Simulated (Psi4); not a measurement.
Single-point calculation of C3H9Al

- system: C3H9Al
- method: HF/def2-SVP, RHF (Psi4 1.11)

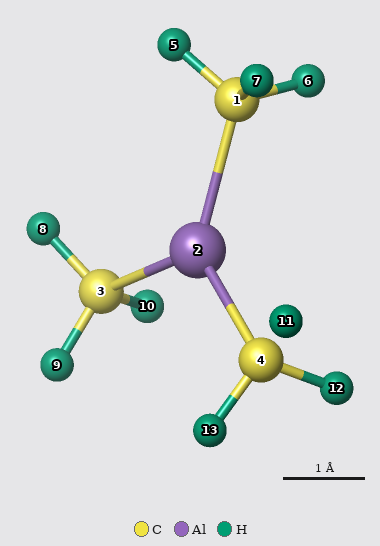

The structure as given in the input (ball-and-stick view, seen at a tilt; atoms are numbered from 1 in the order of the input). Sticks mark near contacts.

Summary:

- outcome: converged
- total energy: −360.573215 hartree
- basis functions: 105
- HOMO: −10.61 eV
- LUMO: 2.44 eV
- dipole moment: 0.42 D
- hardware: 1 thread of AMD EPYC (Zen 3), 176 GiB of memory available, shared host
- wall time: 5.7 s
- peak memory: 0.23 GiB

The input (c3h9al.dat):
```
memory 1600 MB

molecule mol {
  0 1
  C     -0.80699053     3.18980479    -0.95770753
  Al     0.20263344    -0.03728052     0.54772389
  C      2.43477794    -0.08191585     3.49987294
  C     -1.17017700    -3.20640792    -0.78330471
  H      0.62440142     4.66195813    -0.72249332
  H     -2.52902236     3.89032626    -0.03928174
  H     -1.24126849     3.02745841    -2.97187212
  H      3.74923364     1.51286182     3.52780309
  H      3.53325684    -1.82666218     3.64318977
  H      1.31127907     0.05170669     5.23755170
  H     -1.71934842    -3.07416867    -3.41006748
  H     -2.95577921    -3.65841151     0.16906057
  H      0.08770030    -4.81545302    -0.46683227
  units bohr
  symmetry c1
}

set {
  basis def2-SVP
}

e_tot, wfn = energy("hf", return_wfn=True)
print_variables()
```

Launched with:
```bash
psi4 -n 1 c3h9al.dat c3h9al.out
```

Log:
```
Psi4 1.11 release

   => Loading Basis Set <=

    Name: DEF2-SVP
    Role: ORBITAL
    Keyword: BASIS

         ---------------------------------------------------------
                                   SCF
                              RHF Reference
                        1 Threads,   1525 MiB Core
         ---------------------------------------------------------

  ==> Geometry <==

    Molecular point group: c1
    Full point group: C1

    Geometry (in Bohr), charge = 0, multiplicity = 1:

       Center              X                  Y                   Z               Mass
    ------------   -----------------  -----------------  -----------------  -----------------
         C           -0.971120306937     3.223395829734    -1.525224153620    12.000000000000
         AL           0.038503663063    -0.003689480266    -0.019792733620    26.981538530000
         C            2.270648163063    -0.048324810266     2.932356316380    12.000000000000
         C           -1.334306776937    -3.172816880266    -1.350821333620    12.000000000000
         H            0.460271643063     4.695549169734    -1.290009943620     1.007825032230
         H           -2.693152136937     3.923917299734    -0.606798363620     1.007825032230
         H           -1.405398266937     3.061049449734    -3.539388743620     1.007825032230
         H            3.585103863063     1.546452859734     2.960286466380     1.007825032230
         H            3.369127063063    -1.793071140266     3.075673146380     1.007825032230
         H            1.147149293063     0.085297729734     4.670035076380     1.007825032230
         H           -1.883478196937    -3.040577630266    -3.977584103620     1.007825032230
         H           -3.119908986937    -3.624820470266    -0.398456053620     1.007825032230
         H           -0.076429476937    -4.781861980266    -1.034348893620     1.007825032230

  Running in c1 symmetry.

  Rotational constants: A =      0.16639  B =      0.16370  C =      0.08659 [cm^-1]
  Rotational constants: A =   4988.27578  B =   4907.58816  C =   2595.91075 [MHz]
  Nuclear repulsion =  150.087525697994323

  Charge       = 0
  Multiplicity = 1
  Electrons    = 40
  Nalpha       = 20
  Nbeta        = 20

  ==> Algorithm <==

  SCF Algorithm Type is DF.
  DIIS enabled.
  MOM disabled.
  Fractional occupation disabled.
  Guess Type is SAD.
  Energy threshold   = 1.00e-06
  Density threshold  = 1.00e-06
  Integral threshold = 1.00e-12

  ==> Primary Basis <==

  Basis Set: DEF2-SVP
    Blend: DEF2-SVP
    Number of shells: 53
    Number of basis functions: 105
    Number of Cartesian functions: 109
    Spherical Harmonics?: true
    Max angular momentum: 2

   => Loading Basis Set <=

    Name: (DEF2-SVP AUX)
    Role: JKFIT
    Keyword: DF_BASIS_SCF

  ==> Integral Setup <==

  DFHelper Memory: AOs need 0.046 GiB; user supplied 1.118 GiB.
  SCF_SUBTYPE=INCORE selected. In-core MEM_DF algorithm will be used.
  Using in-core AOs.

  ==> MemDFJK: Density-Fitted J/K Matrices <==

    J tasked:                   Yes
    K tasked:                   Yes
    wK tasked:                   No
    Memory [MiB]:              1144
    Algorithm:                 Core
    Schwarz Cutoff:           1E-12
    Mask sparsity (%):       2.4671
    Fitting Condition:        1E-10

   => Auxiliary Basis Set <=

  Basis Set: (DEF2-SVP AUX)
    Blend: DEF2-UNIVERSAL-JKFIT
    Number of shells: 167
    Number of basis functions: 515
    Number of Cartesian functions: 602
    Spherical Harmonics?: true
    Max angular momentum: 4

  Minimum eigenvalue in the overlap matrix is 1.3960942235E-02.
  Reciprocal condition number of the overlap matrix is 2.5357399773E-03.
    Using symmetric orthogonalization.

  ==> Pre-Iterations <==

  SCF Guess: Superposition of Atomic Densities via on-the-fly atomic UHF (no occupation information).

   -------------------------
    Irrep   Nso     Nmo
   -------------------------
     A        105     105
   -------------------------
    Total     105     105
   -------------------------

  ==> Iterations <==

                           Total Energy        Delta E     RMS |[F,P]|

   @DF-RHF iter SAD:  -359.30922864027900   -3.59309e+02   0.00000e+00
   @DF-RHF iter   1:  -360.36696148893793   -1.05773e+00   5.46570e-03 ADIIS/DIIS
   @DF-RHF iter   2:  -360.53574234178194   -1.68781e-01   2.42669e-03 ADIIS/DIIS
   @DF-RHF iter   3:  -360.57124795240861   -3.55056e-02   3.55866e-04 ADIIS/DIIS
   @DF-RHF iter   4:  -360.57315818674198   -1.91023e-03   6.90452e-05 DIIS
   @DF-RHF iter   5:  -360.57320822015248   -5.00334e-05   2.23066e-05 DIIS
   @DF-RHF iter   6:  -360.57321417284902   -5.95270e-06   4.39381e-06 DIIS
   @DF-RHF iter   7:  -360.57321450308149   -3.30232e-07   1.32673e-06 DIIS
   @DF-RHF iter   8:  -360.57321454025697   -3.71755e-08   3.00286e-07 DIIS
  Energy and wave function converged.

  ==> Post-Iterations <==

    Orbital Energies [Eh]
    ---------------------

    Doubly Occupied:

       1A    -58.417438     2A    -11.221949     3A    -11.191114
       4A    -11.188096     5A     -4.854610     6A     -3.174021
       7A     -3.170098     8A     -3.169956     9A     -0.909949
      10A     -0.895814    11A     -0.877332    12A     -0.543114
      13A     -0.540651    14A     -0.533061    15A     -0.527682
      16A     -0.525879    17A     -0.513996    18A     -0.468331
      19A     -0.393963    20A     -0.390028

    Virtual:

      21A      0.089836    22A      0.113083    23A      0.177737
      24A      0.196424    25A      0.215445    26A      0.237431
      27A      0.251588    28A      0.273706    29A      0.277401
      30A      0.293212    31A      0.296917    32A      0.307022
      33A      0.312463    34A      0.351249    35A      0.529973
      36A      0.544102    37A      0.549537    38A      0.566505
      39A      0.572694    40A      0.673006    41A      0.694058
      42A      0.701516    43A      0.736401    44A      0.745877
      45A      0.774549    46A      0.791803    47A      0.807970
      48A      0.810615    49A      0.856443    50A      0.876391
      51A      0.894108    52A      0.898810    53A      0.921902
      54A      0.941771    55A      0.948471    56A      0.954226
      57A      0.956659    58A      0.982313    59A      1.078182
      60A      1.104990    61A      1.110927    62A      1.125767
      63A      1.146313    64A      1.437470    65A      1.500091
      66A      1.505627    67A      1.524424    68A      1.599511
      69A      1.615146    70A      1.761012    71A      1.810970
      72A      1.827892    73A      1.830264    74A      1.995078
      75A      2.024472    76A      2.039095    77A      2.049095
      78A      2.063270    79A      2.065202    80A      2.098409
      81A      2.172511    82A      2.204562    83A      2.238367
      84A      2.256273    85A      2.264713    86A      2.292749
      87A      2.313074    88A      2.459358    89A      2.583502
      90A      2.585627    91A      2.616214    92A      2.728510
      93A      2.752285    94A      2.759121    95A      2.767351
      96A      2.782828    97A      2.801666    98A      3.034548
      99A      3.048097   100A      3.165754   101A      3.290891
     102A      3.300206   103A      3.305750   104A      3.313848
     105A      3.328202

    Final Occupation by Irrep:
              A
    DOCC [    20 ]
    NA   [    20 ]
    NB   [    20 ]

  @DF-RHF Final Energy:  -360.57321454025697

   => Energetics <=

    Nuclear Repulsion Energy =            150.0875256979943231
    One-Electron Energy =                -794.3073375057467729
    Two-Electron Energy =                 283.6465972674954514
    Total Energy =                       -360.5732145402569699

Computation Completed

Properties will be evaluated at   0.000000,   0.000000,   0.000000 [a0]

Properties computed using the SCF density matrix

 Multipole Moments:

 ------------------------------------------------------------------------------------
     Multipole            Electronic (a.u.)      Nuclear  (a.u.)        Total (a.u.)
 ------------------------------------------------------------------------------------

 L = 1.  Multiply by 2.5417464519 to convert [e a0] to [Debye]
 Dipole X            :          0.3689237           -0.3248411            0.0440826
 Dipole Y            :         -0.0313217            0.0374969            0.0061752
 Dipole Z            :          0.2211528           -0.0600320            0.1611209
 Magnitude           :                                                    0.1671566

 ------------------------------------------------------------------------------------

	total time  =          3 seconds =       0.05 minutes

  Variable Map:
  ----------------------------------------------------------------------------
  "CURRENT ENERGY"           =>    -360.573214540257
  "CURRENT REFERENCE ENERGY" =>    -360.573214540257
  "DD SOLVATION ENERGY"      =>       0.000000000000
  "HF KINETIC ENERGY"        =>     359.545329490828
  "HF POTENTIAL ENERGY"      =>    -720.118544031085
  "HF TOTAL ENERGY"          =>    -360.573214540257
  "HF VIRIAL RATIO"          =>       2.002858846897
  "NUCLEAR REPULSION ENERGY" =>     150.087525697994
  "ONE-ELECTRON ENERGY"      =>    -794.307337505747
  "PCM POLARIZATION ENERGY"  =>       0.000000000000
  "PE ENERGY"                =>       0.000000000000
  "SCF ITERATION ENERGY"     =>    -360.573214540257
  "SCF ITERATIONS"           =>       8.000000000000
  "SCF TOTAL ENERGY"         =>    -360.573214540257
  "TWO-ELECTRON ENERGY"      =>     283.646597267495

  Array Variable Map:
  ----------------------------------------------------------------------------
  "CURRENT DIPOLE"           =>       0.044082624006 ... 0.161120860180 1 by 3
  "SCF DIPOLE"               =>       0.044082624006 ... 0.161120860180 1 by 3
  "SCF TOTAL ENERGIES"       =>    -359.309228640279 ... -360.573214540257 1 by 9

    Psi4 run time: 0:00:03.37
```

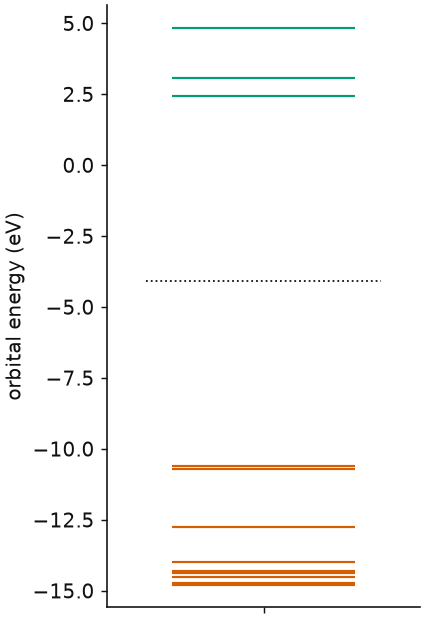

Orbital energies near the frontier; the dotted line parts filled from empty levels, and levels within 0.02 eV of each other stand side by side. Highest filled −10.61 eV, lowest empty 2.44 eV, 13.05 eV apart.
